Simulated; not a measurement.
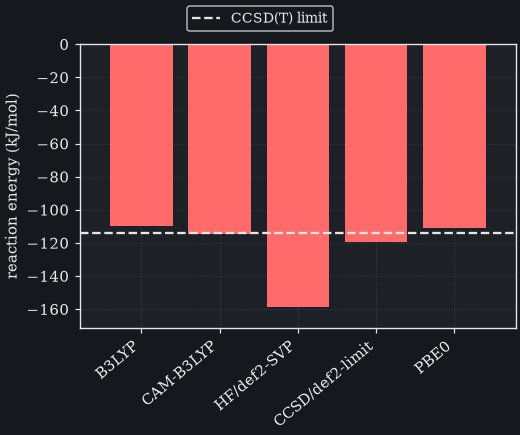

Electronic reaction energy of CH₃F₂InO (O[CH2][In]([F])[F]) + HCl (Cl) → InClF₂ ([F][In]([F])[Cl]) + CH₄O (CO) (SMILES in brackets) at several levels (functionals in def2-TZVPP unless a basis is named), isolated molecules at PBE0-D4 triple-zeta geometries, minima by their frequencies, no zero-point or thermal terms. The line is frozen-core CCSD(T) at the basis limit (MP2 extrapolated from triple and quadruple zeta, plus CCSD(T) less MP2 in a smaller set). The distance of HF/def2-SVP to the limit includes basis error. Core potentials past Kr.

### Which level comes closest to the line (CCSD(T) limit), and which misses most?

Closest CAM-B3LYP (−114.6 kJ/mol), against −114.1 kJ/mol; farthest HF/def2-SVP (−158.7 kJ/mol).

### Give the values.

| level | kJ/mol | less CCSD(T) limit |
| --- | --- | --- |
| B3LYP | −110.1 | 4.0 |
| CAM-B3LYP | −114.6 | −0.6 |
| HF/def2-SVP | −158.7 | −44.7 |
| CCSD/def2-limit | −119.4 | −5.3 |
| PBE0 | −111.2 | 2.8 |
| CCSD(T) limit | −114.1 | 0.0 |

Note: outer-core shells are correlated without core-valence functions, which makes the correlated values less sure; spin-orbit coupling is left out, and with In it can shift these values; one conformer of each flexible molecule.
